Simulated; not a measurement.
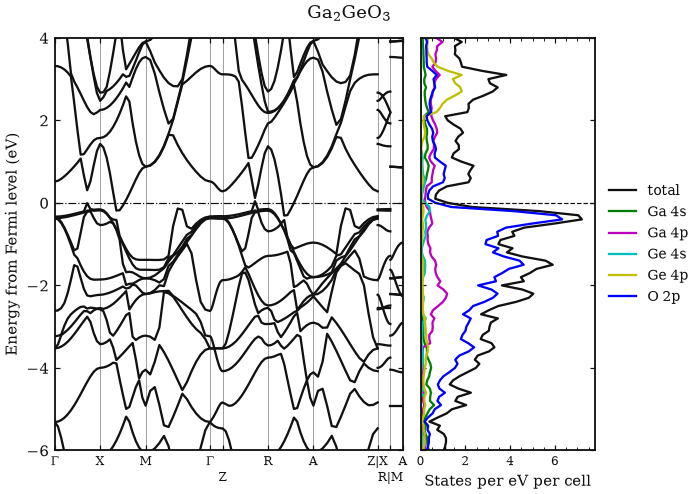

Band structure and density of states. Energies are counted from the Fermi level. The partial curves are projected on Löwdin-orthogonalised atomic shells.

What lattice type does the k path imply?

A primitive tetragonal lattice: the path Γ–X–M–Γ–Z–R–A–Z|X–R|M–A runs through the special points of its Brillouin zone.

The material is Ga$_{2}$GeO$_{3}$, space group P4/mmm, 6 atoms in the cell; a = 3.11 Å, b = 3.11 Å, c = 11.17 Å, α = 90.00°, β = 90.00°, γ = 90.00°.

DFT PBE, scalar-relativistic, plane waves, PAW, no spin polarisation, 12×12×4 k mesh, 420 eV cutoff, Gaussian smearing of 0.1 eV.

Metal, semiconductor or insulator?

A metal: bands cross the Fermi level along this path.

What is the density of states at the Fermi level?

The density of states at the Fermi level isn't well fixed here: it changes fast, and within 0.3 eV it runs from 0.65 to 7 per eV and cell.

By band count a gap could open at this filling. What closes it?

The last band that the electron count would fill rises to 0.04 eV above the Fermi level between Z and R, leaving holes there, and the next band dips to 0.31 eV below it between R and A, holding electrons: an overlap of 0.35 eV, small enough to call it a semimetal.

The structure is an invented one, so it need not be a known or stable phase.

The PBE single point behind this (6 atoms in its input) needed 3.1 min of wall time on one thread of Intel Xeon at 2.5 GHz (Skylake/Cascade Lake), with a peak memory of 0.68 GiB. Launch command: `dft run input.yaml --threads 1 --pin off --max-ram 2560MiB --backend cpu --events-out ev --progress --plain --runs-dir out`. The host was shared, and the program was a development build.
